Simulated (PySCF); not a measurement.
**Spin–spin coupling calculation of C4H6B (charge +1)**

System: C4H6B, charge +1, SMILES BC[c+]1cc1.
Method: OLYP/cc-pVDZ indirect spin-spin coupling, non-relativistic, IEF-PCM acetonitrile (PySCF 2.14.0).

The geometry comes from this level: GFN2-xTB. It belongs to a series of runs on one base structure; here: solvent acetonitrile; OLYP/cc-pVDZ; grid level 1.

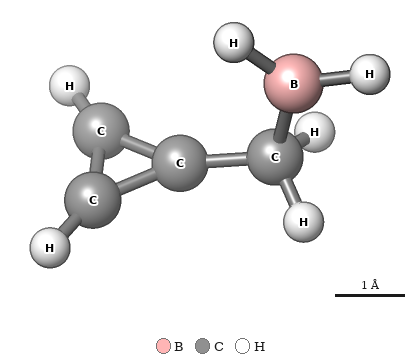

**Figure 1.** The structure as given in the input (ball-and-stick view, seen at a tilt). Bond lengths as drawn: B–C 1.61 Å, B–H 1.16 Å, C–C 1.36 to 1.41 Å and C–H 1.07 to 1.09 Å.

Input file:
```
{"job": {"kind": "j", "xc": "OLYP", "basis": "cc-pVDZ", "solvent": "acetonitrile", "grid": 1}, "charge": 1, "multiplicity": 1}
B     -1.689878     0.292744     0.616543
C     -0.785086    -0.261976    -0.593680
C      0.588512    -0.134507    -0.292138
C      1.756119    -0.607998     0.320143
C      1.769921     0.618210    -0.262500
H     -1.211877     0.711113     1.591337
H     -2.838454     0.240413     0.451726
H     -1.087362    -1.304602    -0.723286
H     -1.073344     0.314978    -1.475845
H      2.272375    -1.373470     0.855981
H      2.304496     1.507764    -0.514244
```

The first line tells a small driver script what to run in PySCF; the rest is the geometry in Å.

Run on 1 CPU thread, shared host.

Launched with:
```bash
OMP_NUM_THREADS=1 python <driver script> task.json out
```

What the program printed:
```
final grid: 40736 points
cycle   1  E = -180.5187247824  dE =  6.811e-01  |g| = 2.693e-01  |ddm| = 6.746e+00
cycle   2  E = -180.5064559454  dE =  1.227e-02  |g| = 3.446e-01  |ddm| = 1.306e+00
cycle   3  E = -180.5391681054  dE = -3.271e-02  |g| = 4.779e-02  |ddm| = 6.784e-01
cycle   4  E = -180.5397742015  dE = -6.061e-04  |g| = 1.240e-02  |ddm| = 1.050e-01
cycle   5  E = -180.5398138561  dE = -3.965e-05  |g| = 4.094e-03  |ddm| = 3.051e-02
cycle   6  E = -180.5398173812  dE = -3.525e-06  |g| = 2.093e-03  |ddm| = 9.236e-03
cycle   7  E = -180.5398185769  dE = -1.196e-06  |g| = 1.783e-04  |ddm| = 3.398e-03
cycle   8  E = -180.5398185871  dE = -1.016e-08  |g| = 4.256e-05  |ddm| = 5.543e-04
cycle   9  E = -180.5398185877  dE = -6.104e-10  |g| = 9.894e-06  |ddm| = 1.268e-04
converged SCF energy = -180.5398185877

Indirect spin-spin couplings (Hz)
  i      j    bonds     total        FC       PSO       DSO        SD
  0 B    1 C    1     28.671    30.371    -1.970     0.162     0.109
  0 B    2 C    2     -3.688    -3.582    -0.166     0.020     0.040
  0 B    3 C    3      0.847     0.851     0.018    -0.056     0.034
  0 B    4 C    3      0.865     0.870     0.023    -0.058     0.030
  0 B    5 H    1    123.407   123.927    -1.804     0.363     0.920
  0 B    6 H    1    128.239   128.803    -1.778     0.332     0.883
  0 B    7 H    2     -2.644    -2.517    -0.027    -0.256     0.156
  0 B    8 H    2     -2.626    -2.447    -0.047    -0.272     0.140
  0 B    9 H    4     -0.576    -0.413     0.135    -0.269    -0.029
  0 B   10 H    4     -0.584    -0.423     0.140    -0.274    -0.028
  1 C    2 C    1     63.817    66.997    -3.406     0.226         -
  1 C    3 C    2     -1.575    -0.807    -0.669    -0.098         -
  1 C    4 C    2     -1.531    -0.765    -0.668    -0.098         -
  1 C    5 H    2      2.133     2.583    -0.276    -0.175         -
  1 C    6 H    2      3.192     3.628    -0.311    -0.124         -
  1 C    7 H    1    143.409   141.799     0.857     0.753         -
  1 C    8 H    1    144.073   142.484     0.838     0.750         -
  1 C    9 H    3     -0.785    -0.512     0.107    -0.381         -
  1 C   10 H    3     -0.791    -0.518     0.108    -0.380         -
  2 C    3 C    1     27.870    32.273    -4.559     0.156         -
  2 C    4 C    1     27.757    32.161    -4.560     0.156         -
  2 C    5 H    3      4.894     4.649     0.082     0.163         -
  2 C    6 H    3      7.095     7.176     0.202    -0.283         -
  2 C    7 H    2     -2.885    -2.214    -0.505    -0.166         -
  2 C    8 H    2     -2.763    -2.085    -0.511    -0.168         -
  2 C    9 H    2      0.598     1.287     0.062    -0.752         -
  2 C   10 H    2      0.590     1.278     0.062    -0.751         -
  3 C    4 C    1     33.012    39.039    -6.145     0.117         -
  3 C    7 H    3      2.406     2.698    -0.088    -0.204         -
  3 C    8 H    3      5.220     5.621     0.106    -0.507         -
  3 C    9 H    1    222.630   223.895    -1.898     0.634         -
  3 C   10 H    2     -0.358     0.606    -0.083    -0.881         -
  4 C    7 H    3      5.161     5.559     0.107    -0.505         -
  4 C    8 H    3      2.419     2.712    -0.091    -0.203         -
  4 C    9 H    2     -0.363     0.602    -0.084    -0.882         -
  4 C   10 H    1    222.736   224.000    -1.897     0.633         -
  5 H    6 H    2      5.361     6.569     1.169    -2.377         -
  5 H    7 H    3     -0.214     0.440     1.040    -1.694         -
  5 H    8 H    3      0.068     0.749     1.064    -1.745         -
  6 H    7 H    3      2.310     2.397     0.377    -0.464         -
  6 H    8 H    3      2.564     2.649     0.364    -0.450         -
  6 H    9 H    5     -0.578    -0.249     0.599    -0.929         -
  6 H   10 H    5     -0.589    -0.262     0.598    -0.925         -
  7 H    8 H    2    -14.255   -13.774     2.154    -2.635         -
  7 H    9 H    4      0.643     0.882     0.499    -0.738         -
  7 H   10 H    4     -0.186     0.458     1.162    -1.805         -
  8 H    9 H    4     -0.159     0.487     1.165    -1.811         -
  8 H   10 H    4      0.705     0.942     0.494    -0.731         -
  9 H   10 H    3     -1.205    -0.324     1.705    -2.587         -
```

Key numbers:

```csv
quantity,value
outcome,converged
total energy,−180.539819 hartree
HOMO,−8.72 eV
LUMO,−3.07 eV
wall time,6.7 s
peak memory,0.45 GiB
```

Notes:

Settings chosen away from the usual ones: solvent acetonitrile; OLYP/cc-pVDZ; grid level 1.

Hardware used: one thread of Arm Neoverse N1. The machine was shared with other jobs.
